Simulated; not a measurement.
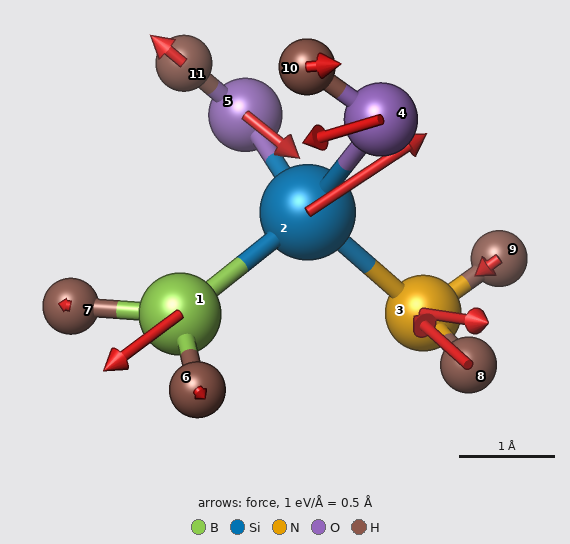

Starting geometry of BSiNH₆O₂ (coarse preliminary run) with the computed forces as red arrows. Style: ball-and-stick. Shown at a tilt.

The start comes from a force field.

All numbers below come from RKS PBE-D4/def2-SVP. (force threshold 0.03 eV/Å; at most 200 steps)

Q: Is this structure relaxed? If not, where do the atoms go?

A: It isn't relaxed: the largest force vector, on Si2, is 3.08 eV/Å. The final displacements have little in common with the starting forces (cosine between the two patterns 0.02). The largest move after the best rigid fit is that of H9, 1.46 Å. By element the largest moves are H 1.46 Å, N 0.82 Å, Si 0.78 Å, O 0.73 Å, B 0.65 Å. Near-neighbour distances that change, for instance: B1–N3 2.960 → 1.654 Å, Si2–N3 1.769 → 1.917 Å, Si2–O4 1.785 → 1.673 Å, N3–H8 1.105 → 1.027 Å. Among the angles between lasting bonds that change: B1–Si2–N3 108.4° → 50.6°, B1–Si2–O4 109.3° → 125.7°, B1–Si2–O5 110.7° → 126.9°. Over 47 accepted moves (57 points after the start) the energy falls by 29.4 kcal/mol. The largest force component goes from 2.3 to 0.0047 eV/Å. The line search rejected the trial steps at points 4, 9, 12, 16, 20, 28, 30, 37 and more of the run, counted from 0. The forces were under the threshold at step 10 (counted from 0), but the run went on from there. The run took 49 s on 4 threads of Intel Xeon Platinum 8488C, with other jobs on the host.
